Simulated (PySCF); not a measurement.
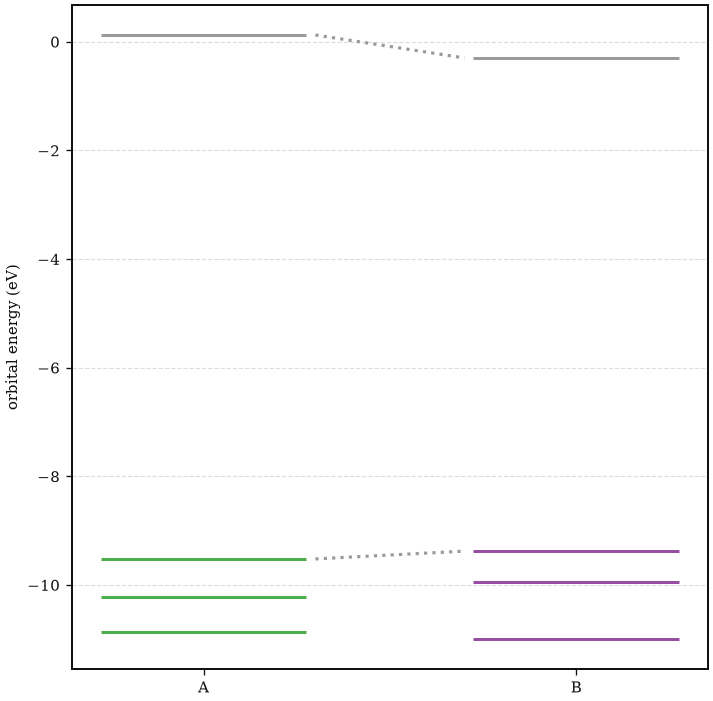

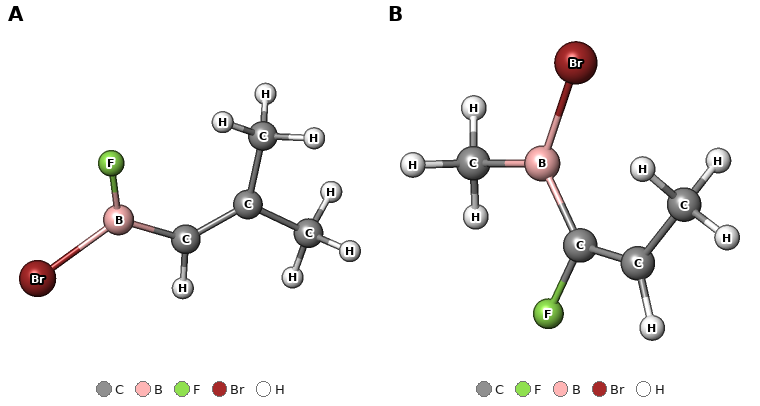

Related molecules: A is C₄H₇BBrF, SMILES CC(C)=CB(F)Br; B is C₄H₇BBrF, SMILES C/C=C(/F)B(C)Br. Frontier orbital energies, ωB97X-D/def2-SVPD in PySCF 2.14.0, at a GFN2-xTB geometry (no frequency check); drawn are at most three filled levels and, in grey, the LUMO with any level within 0.03 eV of it; dotted lines join the HOMOs and the LUMOs.

What does the change do to the frontier levels?

From A to B the HOMO rises by 0.14 eV and the LUMO falls by 0.42 eV, so the separation goes from 9.64 to 9.08 eV.

Limits of at least one run: empty levels above zero depend strongly on the basis; one conformer of a flexible molecule; spin-orbit coupling is left out, and with Br it can shift these levels and split any degenerate set; the tight-binding geometry is rougher than a DFT one and adds to the error.

Two timed runs behind this (TDDFT wB97X-D/def2-SVPD; inputs of 14 atoms) needed 97 s of wall time each, on one thread of Arm Neoverse N1. The hosts were shared with other jobs, which can slow a run.
